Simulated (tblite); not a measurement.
# SiAsNH5O2F (SMILES N[Si](O)(F)O[AsH2]): IPEA1-xTB

Aim: the electrostatic solvation energy at fixed shape (ddCOSMO, ε = 2.38) of SiAsNH5O2F at IPEA1-xTB, from 2 runs. The job is set up through a Python script.

The calculation is run with tblite 0.8.0.

5 further runs of the same task are left out: 5 set aside as unsound or not needed.

### 1 The molecule

The species is SiAsNH5O2F (11 atoms), meant as a singlet with charge 0. As SMILES, `N[Si](O)(F)O[AsH2]`. The shape comes from a force field and isn't a relaxed structure. This is one conformer, not always the lowest.

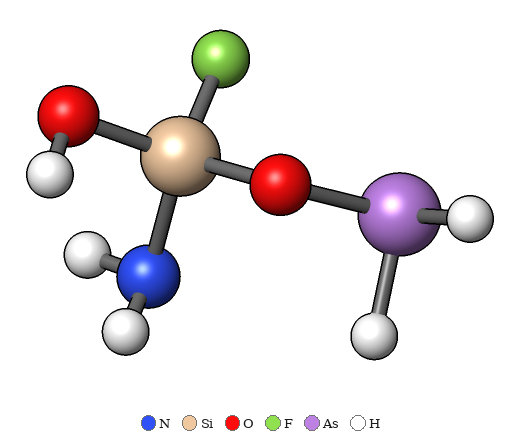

Viewed from a chosen angle; nitrogen blue, silicon light orange, oxygen red, fluorine green, arsenic purple, hydrogen white.

### 2 The response to a field at IPEA1-xTB

Input file molecule.xyz:

```xyz
11
start geometry
N     -0.705500    -1.413000    -0.276400
Si    -0.499500     0.114500     0.677700
O     -0.232200    -0.313600     2.299300
F     -1.804800     1.092900     0.606400
O      0.861700     0.977900     0.052400
As     0.391800     1.518800    -1.634900
H      0.138300    -1.942600    -0.189600
H     -1.485300    -1.882900     0.168900
H      0.637900    -0.832500     2.326800
H      1.687300     2.369800    -1.762200
H      1.075700     0.253700    -2.247700
```

Input file script.py:

```python
import json
import numpy as np
from tblite.interface import Calculator
from tblite.library import ffi
from tblite.interface import symbols_to_numbers

symbols = list(map(str, np.loadtxt("molecule.xyz", skiprows=2, usecols=0, dtype=str, ndmin=1)))
numbers = np.array(symbols_to_numbers(symbols))
positions = np.loadtxt("molecule.xyz", skiprows=2, usecols=(1, 2, 3), ndmin=2) / 0.5291772

def dipole(field):
    tb = Calculator("IPEA1-xTB", numbers, positions, charge=0, uhf=0)
    tb.set("verbosity", 0)
    tb.set("accuracy", 0.01)
    tb.add("electric-field", ffi.new("double[3]", list(field)))
    return tb.singlepoint()

F = 0.0005  # field step, atomic units
res = dipole([0.0, 0.0, 0.0])
alpha = np.array([(dipole(F * v).get('dipole') - dipole(-F * v).get('dipole')) / (2 * F) for v in np.eye(3)])
print(f"E = {res.get('energy'):.8f} Eh")
print("polarizability tensor (bohr^3)")
for row in alpha:
    print("".join(f"{v:12.4f}" for v in row))
w = np.linalg.eigvalsh((alpha + alpha.T) / 2)
print("principal values", np.round(w, 3), " isotropic %.3f" % w.mean())
out = {k: np.asarray(res.get(k)).tolist() for k in ("energy", "gradient", "charges", "dipole", "orbital-energies", "orbital-occupations")}
out.update(symbols=symbols, positions=(positions * 0.529177210903).tolist(), alpha=alpha.tolist())
json.dump(out, open("results.json", "w"))
```

The run is started by

```
$ python script.py
```

What it wrote:

```text
E = -26.46783546 Eh
polarizability tensor (bohr^3)
     57.9245      5.0031     -6.2778
      5.0032     68.5156     -3.2789
     -6.2779     -3.2789     66.5467
principal values [53.964 64.377 74.645]  isotropic 64.329
```

Run time: 0.2 s. Hardware: 1 thread of Intel Xeon Platinum 8375C at 2.90GHz (Ice Lake), shared host.

### 3 A single-point energy at IPEA1-xTB (ddCOSMO ε = 2.38)

Input file calc.py:

```python
import json
import numpy as np
from tblite.interface import Calculator

symbols = ["N", "Si", "O", "F", "O", "As", "H", "H", "H", "H", "H"]
numbers = np.array([7, 14, 8, 9, 8, 33, 1, 1, 1, 1, 1])
positions = np.array([  # bohr
    [-1.333202, -2.670183, -0.522320],
    [-0.943918, 0.216374, 1.280667],
    [-0.438794, -0.592618, 4.345047],
    [-3.410578, 2.065282, 1.145930],
    [1.628377, 1.847963, 0.099022],
    [0.740395, 2.870116, -3.089513],
    [0.261349, -3.670982, -0.358292],
    [-2.806810, -3.558165, 0.319175],
    [1.205456, -1.573197, 4.397015],
    [3.188535, 4.478273, -3.330075],
    [2.032778, 0.479424, -4.247537],
])

tb = Calculator("IPEA1-xTB", numbers, positions, charge=0, uhf=0)
tb.add("ddX-solvation", 2.38, "cosmo")
res = tb.singlepoint()

print(f"Total energy: {res.get('energy') * 2625.4996:.8f} kJ/mol")
eps = np.atleast_2d(res.get("orbital-energies")) * 27.211386
occ = np.atleast_2d(res.get("orbital-occupations"))
filled = occ.sum(axis=0) if eps.shape[0] == 1 else occ[0]
homo = np.nonzero(filled > 0.5)[0].max()
print(f"HOMO {eps[0, homo]:.4f} eV")
if homo + 1 < eps.shape[1]:
    print(f"LUMO {eps[0, homo + 1]:.4f} eV, gap {eps[0, homo + 1] - eps[0, homo]:.4f} eV")
mu = res.get("dipole") * 2.541746
print(f"|mu|: {np.linalg.norm(mu):.4f} D, components " + " ".join(f"{c:.4f}" for c in mu))
q = res.get("charges")
print("Charges:", " ".join(f"{s}{i + 1}={c:+.4f}" for i, (s, c) in enumerate(zip(symbols, q))))
out = {k: np.asarray(res.get(k)).tolist() for k in ("energy", "gradient", "charges", "dipole", "orbital-energies", "orbital-occupations")}
out.update(symbols=symbols, positions=(positions * 0.529177210903).tolist())
json.dump(out, open("results.json", "w"))
```

The run is started by

```
$ python calc.py
```

What it wrote:

```text
------------------------------------------------------------
  cycle        total energy    energy error   density error
------------------------------------------------------------
      1     -25.93703922469  -2.6053327E+01   5.9621820E-01
      2     -26.27644674686  -3.3940752E-01   3.1781093E-01
      3     -26.27932735254  -2.8806057E-03   2.3268573E-01
      4     -26.46821551649  -1.8888816E-01   3.0389094E-02
      5     -26.47061538375  -2.3998673E-03   9.4901162E-03
      6     -26.47085169183  -2.3630808E-04   3.3951503E-03
      7     -26.47090498986  -5.3298030E-05   1.3231438E-03
      8     -26.47090802539  -3.0355342E-06   5.3047025E-04
      9     -26.47090873821  -7.1281413E-07   2.0446788E-04
     10     -26.47090886173  -1.2352750E-07   2.1585278E-05
     11     -26.47090885981   1.9197088E-09   2.3043881E-05
     12     -26.47090886300  -3.1825813E-09   9.2321727E-06
------------------------------------------------------------

 total:                                   0.228 sec
Total energy: -69499.36063143 kJ/mol
HOMO -11.3064 eV
LUMO -7.0283 eV, gap 4.2782 eV
|mu|: 3.8447 D, components 1.7355 -3.4290 -0.1081
Charges: N1=-0.3481 Si2=+0.4415 O3=-0.3183 F4=-0.2025 O5=-0.2755 As6=+0.1080 H7=+0.1783 H8=+0.1662 H9=+0.2440 H10=+0.0046 H11=+0.0018
```

It took 0.36 s on 1 thread of Intel Xeon Platinum 8375C at 2.90GHz (Ice Lake), shared host.

### 4 Results

At IPEA1-xTB:

| quantity | value |
| --- | --- |
| gas phase: total energy | -26.46784 Eh |
| gas phase: dipole moment | 3.68 D |
| gas phase: HOMO energy | -11.39 eV |
| gas phase: LUMO energy | -7.03 eV |
| gas phase: HOMO–LUMO gap | 4.36 eV |
| gas phase: largest force on an atom | 3.655 eV/Å |
| gas phase: mean static polarisability | 64.3 bohr³ |
| ddCOSMO, ε = 2.38: total energy | -26.47091 Eh |
| ddCOSMO, ε = 2.38: dipole moment | 3.84 D |
| ddCOSMO, ε = 2.38: HOMO energy | -11.31 eV |
| ddCOSMO, ε = 2.38: LUMO energy | -7.03 eV |
| ddCOSMO, ε = 2.38: HOMO–LUMO gap | 4.28 eV |
| ddCOSMO, ε = 2.38: largest force on an atom | 3.615 eV/Å |
| energy change from gas to solvent at fixed shape | -0.084 eV |

What this shows: The solvent model (ddCOSMO, ε = 2.38) lowers the energy by 0.08 eV (−1.9 kcal/mol) at the same shape. It holds the electrostatic part alone, without cavity or dispersion terms. The largest force (ddCOSMO, ε = 2.38) is 3.62 eV/Å: the shape isn't a stationary point for this species at this level. The largest force (gas phase) is 3.66 eV/Å: the shape isn't a stationary point for this species at this level. Mulliken charges (gas phase) run from -0.35 on N1 to +0.45 on Si2.
